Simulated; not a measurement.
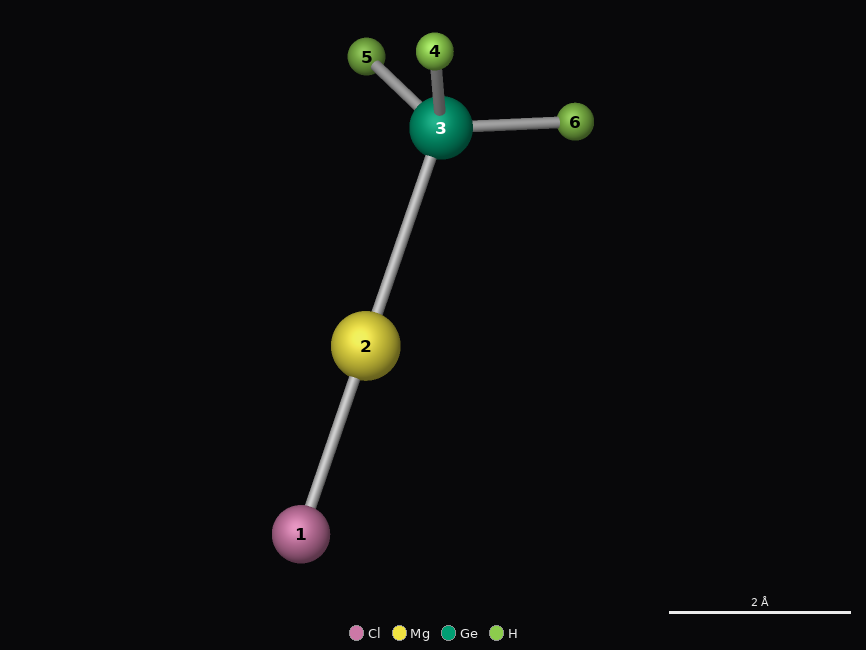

The atoms are numbered. The computed structure is the end point of a PBE-D4/def2-SVP optimisation. No frequency run is at hand to confirm it as a minimum.

Estimate the angles Cl1–Mg2–Ge3, Mg2–Ge3–H4, H4–Ge3–H5.

| angle | degrees |
| --- | --- |
| Cl1–Mg2–Ge3 | 179.8 |
| Mg2–Ge3–H4 | 112.9 |
| H4–Ge3–H5 | 105.9 |

Timing: the calculation behind this (6 atoms in its input) took 15 s on 2 threads of Intel Xeon Platinum 8259CL. The host was shared, so the time is rough. The program was a development build.
